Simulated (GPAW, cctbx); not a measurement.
# Spherical atoms fitted to a bonded crystal: CsCdF₃

CsCdF₃ in the cubic space group Pm3̄m; a = 4.526 Å. X-ray intensities were simulated from a PBE density from GPAW (a 550 eV cutoff and 4 × 4 × 4 k-points), with known thermal motion and noise (60,000 counts for the strongest reflection, and 0.5 % on top), and then refined in cctbx with spherical atoms, as is usual. The goodness of fit tells how far the misfit exceeds the noise, for three ranges of the data; d is the spacing of the reflecting planes.

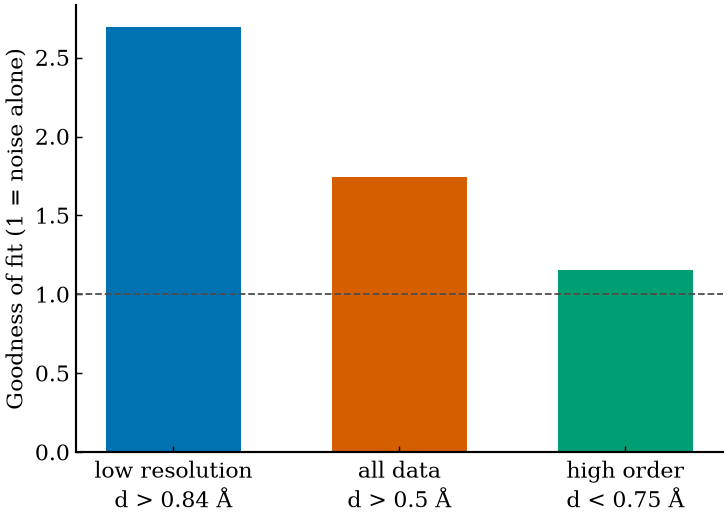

With the low-resolution data alone the goodness of fit is 2.7, with the high-order data 1.2. Electrons moved by bonding scatter mostly to low angles, and spherical atoms can't follow them there. In all three fits the displacement parameters stay within 5 % or three standard uncertainties of the true ones.

| data | unique reflections | goodness of fit | R1 (%) |
| --- | --- | --- | --- |
| low resolution | 32 | 2.70 | 0.35 |
| all data | 109 | 1.75 | 0.29 |
| high order | 68 | 1.16 | 0.26 |

What the underlying runs cost (CsCdF3), on shared hosts:

| program | run | level | atoms | k-mesh | cutoff | hardware | runs | wall time |
| --- | --- | --- | --- | --- | --- | --- | --- | --- |
| GPAW | SCF and density | PBE | 5 | 4×4×4 | 550 eV | 4 MPI ranks of Arm Neoverse V2 | 1 | 6 s |
| cctbx | simulated reflections | – | – | – | – | 1 thread of Arm Neoverse V2 | 1 | 0.22 s |
| cctbx | refinement | – | – | – | – | 1 thread of Arm Neoverse V2 | 3 | 0.31 to 0.33 s each |

Each time is that of one step. Some steps read the files of earlier runs, which need not all be listed here.
